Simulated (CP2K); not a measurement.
# CH6BGeNO (SMILES OC1N[B]1[GeH3]): PM6

Aim: the energy difference between two shapes of CH6BGeNO at PM6, from 2 runs. 

The calculation is run with CP2K 2026.2.

5 further runs of the same task are left out: 4 that didn't finish, 1 set aside as unsound or not needed.

## 1. The molecule

The species is CH6BGeNO (11 atoms), meant as a singlet with charge 0. As SMILES, `OC1N[B]1[GeH3]`. Geometry: a rough force-field guess. This is one conformer, not always the lowest.

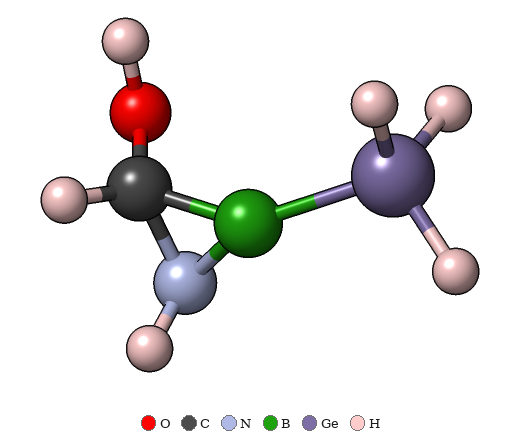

The structure, seen from a chosen angle (oxygen red, carbon dark grey, nitrogen light blue, boron green, germanium purple, hydrogen pink).

## 2. A single-point energy at PM6

molecule.xyz

```xyz
11

O     -1.188600    -0.382700     1.761300
C      0.073400    -0.560000     1.331400
N      0.122100    -1.686200     0.458200
B      0.388300    -0.253200    -0.183200
Ge     0.014700     0.956900    -1.768600
H     -1.228900     0.571600     2.178100
H      0.924500    -0.486100     2.085600
H      1.158500    -2.068500     0.524500
H      0.717900     0.397000    -2.961600
H     -1.506500     1.091500    -1.995200
H      0.590000     2.362700    -1.409900
```

job.inp

```
&GLOBAL
  PROJECT_NAME job
  RUN_TYPE ENERGY
  PRINT_LEVEL MEDIUM
&END GLOBAL

&FORCE_EVAL
  METHOD QUICKSTEP
  &DFT
    CHARGE 0
    MULTIPLICITY 1
    ! Quickstep
    &QS
      METHOD PM6
      EPS_DEFAULT 1.0E-10
      &SE
        &COULOMB
          CUTOFF [angstrom] 50
          RC_RANGE [angstrom] 0
        &END COULOMB
        &EXCHANGE
          CUTOFF [angstrom] 50
          RC_RANGE [angstrom] 0
        &END EXCHANGE
      &END SE
    &END QS
    &POISSON
      PERIODIC NONE
      POISSON_SOLVER ANALYTIC
    &END POISSON
    &SCF
      SCF_GUESS ATOMIC
      EPS_SCF 1.0E-07
      MAX_SCF 150
      &DIAGONALIZATION
        ALGORITHM STANDARD
      &END DIAGONALIZATION
      &MIXING
        METHOD DIRECT_P_MIXING
        ALPHA 0.4
      &END MIXING
    &END SCF
    &PRINT
      &MOMENTS
        PERIODIC F
        REFERENCE COM
        MAX_MOMENT 1
      &END MOMENTS
      &MO ON
        ENERGIES T
        OCCUPATION_NUMBERS T
        NDIGITS 6
        &EACH
          QS_SCF 0
        &END EACH
        ADD_LAST NUMERIC
      &END MO
      &HIRSHFELD OFF
      &END HIRSHFELD
    &END PRINT
  &END DFT
  ! structure
  &SUBSYS
    ! vacuum box
    &CELL
      ABC [angstrom] 10.7 12.4 13.1
      PERIODIC NONE
    &END CELL
    &TOPOLOGY
      COORD_FILE_NAME molecule.xyz
      COORD_FILE_FORMAT XYZ
      &CENTER_COORDINATES
      &END CENTER_COORDINATES
    &END TOPOLOGY
  &END SUBSYS
&END FORCE_EVAL
```

Started as:

```bash
OMP_NUM_THREADS=1 cp2k.psmp -i job.inp > job.out 2>&1
```

The log of the run:

```text
CP2K| version string:                                       CP2K version 2026.2
[...]
 GLOBAL| Method name                                                        CP2K
[...]
 GLOBAL| Run type                                                         ENERGY
[...]
                             - Atoms:                                         11
[...]
                             - Spherical basis functions:                     26
[...]
 Number of electrons:                                                         28
[...]
     1 P_Mix/Diag. 0.40E+00    0.0     0.82711231       -23.0261665378 -2.30E+01
[...]
    24 DIIS/Diag.  0.43E-07    0.0     0.00000007       -29.7378346424 -2.84E-14
  *** SCF run converged in    24 steps ***
  Core-core repulsion energy [eV]:                           1835.34195529705335
  Core Hamiltonian energy [eV]:                             -1297.92899242201111
  Two-electron integral energy [eV]:                        -2693.24119278557464
  Electronic energy [eV]:                                   -2644.54958881479888
  Total energy [eV]:                                         -809.20763351774508
  Atomic reference energy [eV]:                               809.18636433833797
  Heat of formation [kcal/mol]:                                -0.49047896792546
[...]
 SE_DIPOLE| Moment [Debye]         -2.98005853      -3.04054201       0.28366541
 SE_DIPOLE| Derivative [a.u.]       0.00000000       0.00000000       0.00000000
 ENERGY| Total FORCE_EVAL ( QS ) energy [hartree]            -29.737834642422094
[...]
```

It took 0.24 s on 1 thread of Arm Neoverse V2, shared host.

## 3. The distorted shape at the same level

molecule.xyz

```xyz
11

O     -1.168065    -0.388760     1.781625
C      0.071079    -0.531859     1.303161
N      0.135041    -1.678992     0.426380
B      0.367845    -0.237590    -0.142863
Ge     0.017759     0.959408    -1.793678
H     -1.245368     0.559748     2.153772
H      0.920414    -0.505205     2.060026
H      1.116007    -2.063365     0.536416
H      0.724222     0.412537    -2.980073
H     -1.520298     1.092520    -1.982185
H      0.581186     2.360936    -1.406623
```

gas.inp

```
&global
    project gas
    run_type ENERGY
    print_level MEDIUM
&end global
&force_eval
    method Quickstep
    &dft
        charge 0
        multiplicity 1
        ! Quickstep
        &qs
            method PM6
            eps_default 1.0E-10
            &se
                &coulomb
                    cutoff [angstrom] 50
                    rc_range [angstrom] 0
                &end coulomb
                &exchange
                    cutoff [angstrom] 50
                    rc_range [angstrom] 0
                &end exchange
            &end se
        &end qs
        &poisson
            periodic NONE
            poisson_solver ANALYTIC
        &end poisson
        ! SCF settings
        &scf
            scf_guess ATOMIC
            eps_scf 1.0E-07
            max_scf 150
            &diagonalization
                algorithm STANDARD
            &end diagonalization
            &mixing
                method DIRECT_P_MIXING
                alpha 0.4
            &end mixing
        &end scf
        &print
            &moments
                periodic F
                reference COM
                max_moment 1
            &end moments
            &mo ON
                energies T
                occupation_numbers T
                ndigits 6
                &each
                    qs_scf 0
                &end each
                add_last NUMERIC
            &end mo
            &hirshfeld OFF
            &end hirshfeld
        &end print
    &end dft
    &subsys
        &cell
            abc [angstrom] 10.6 12.4 13.1
            periodic NONE
        &end cell
        &topology
            coord_file_name molecule.xyz
            coord_file_format XYZ
            &center_coordinates
            &end center_coordinates
        &end topology
    &end subsys
&end force_eval
```

Started as:

```bash
OMP_NUM_THREADS=1 cp2k.psmp -i gas.inp > gas.out 2>&1
```

The log of the run:

```text
CP2K| version string:                                       CP2K version 2026.2
[...]
 GLOBAL| Method name                                                        CP2K
[...]
 GLOBAL| Run type                                                         ENERGY
[...]
                             - Atoms:                                         11
[...]
                             - Spherical basis functions:                     26
[...]
 Number of electrons:                                                         28
[...]
     1 P_Mix/Diag. 0.40E+00    0.0     0.83154047       -22.9518332832 -2.30E+01
[...]
    24 DIIS/Diag.  0.50E-07    0.0     0.00000003       -29.7330828473 -1.14E-13
  *** SCF run converged in    24 steps ***
  Core-core repulsion energy [eV]:                           1842.26130079427548
  Core Hamiltonian energy [eV]:                             -1299.68807892216296
  Two-electron integral energy [eV]:                        -2703.30310494002924
  Electronic energy [eV]:                                   -2651.33963139217758
  Total energy [eV]:                                         -809.07833059790210
  Atomic reference energy [eV]:                               809.18636433833797
  Heat of formation [kcal/mol]:                                 2.49131743616704
[...]
 SE_DIPOLE| Moment [Debye]         -2.82111160      -3.00217495       0.15727178
 SE_DIPOLE| Derivative [a.u.]       0.00000000       0.00000000       0.00000000
 ENERGY| Total FORCE_EVAL ( QS ) energy [hartree]            -29.733082847345273
[...]
```

It took 0.24 s on 1 thread of Arm Neoverse V2, shared host.

## 4. Results

Level: PM6.

| quantity | value |
| --- | --- |
| first shape: total energy | -29.73783 Eh |
| first shape: dipole moment | 4.27 D |
| first shape: HOMO energy | -8.77 eV |
| first shape: heat of formation | -0.5 kcal/mol |
| distorted shape: total energy | -29.73308 Eh |
| distorted shape: dipole moment | 4.12 D |
| distorted shape: HOMO energy | -9.16 eV |
| distorted shape: heat of formation | 2.5 kcal/mol |
| energy change with the atoms displaced | 0.129 eV |

In words: With the atoms displaced the energy rises by 0.13 eV (3.0 kcal/mol). The first shape isn't relaxed at this level, so the change isn't measured from a minimum.
